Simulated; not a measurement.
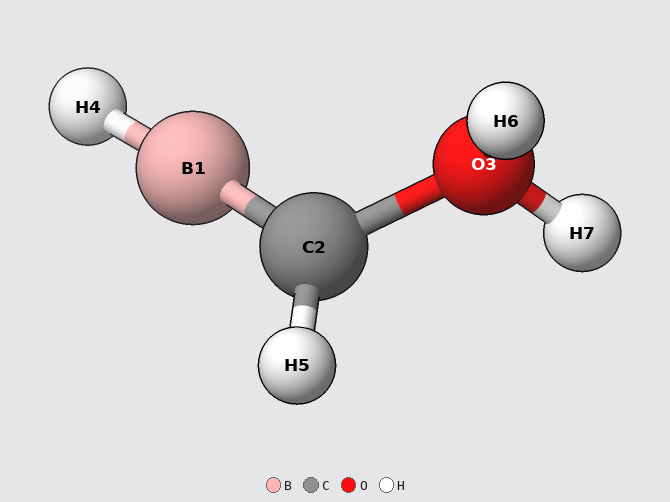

The species has charge +1 and is a spin singlet. The geometry was computed by an optimisation with PBE0-D4/def2-TZVP. No frequency run is at hand to confirm it as a minimum.

Which atoms are bonded, and how long are the bonds?

```json
{"bond": "B1–C2", "length (Å)": "1.401"}
{"bond": "B1–H4", "length (Å)": "1.172"}
{"bond": "C2–O3", "length (Å)": "1.456"}
{"bond": "C2–H5", "length (Å)": "1.082"}
{"bond": "O3–H6", "length (Å)": "0.975"}
{"bond": "O3–H7", "length (Å)": "0.975"}
```

Timing: the PBE0-D4/def2-TZVP run behind this (7 atoms in its input) took 11 s of wall time on 2 threads of Arm Neoverse V1. The host was shared with other jobs. The program was a development build.
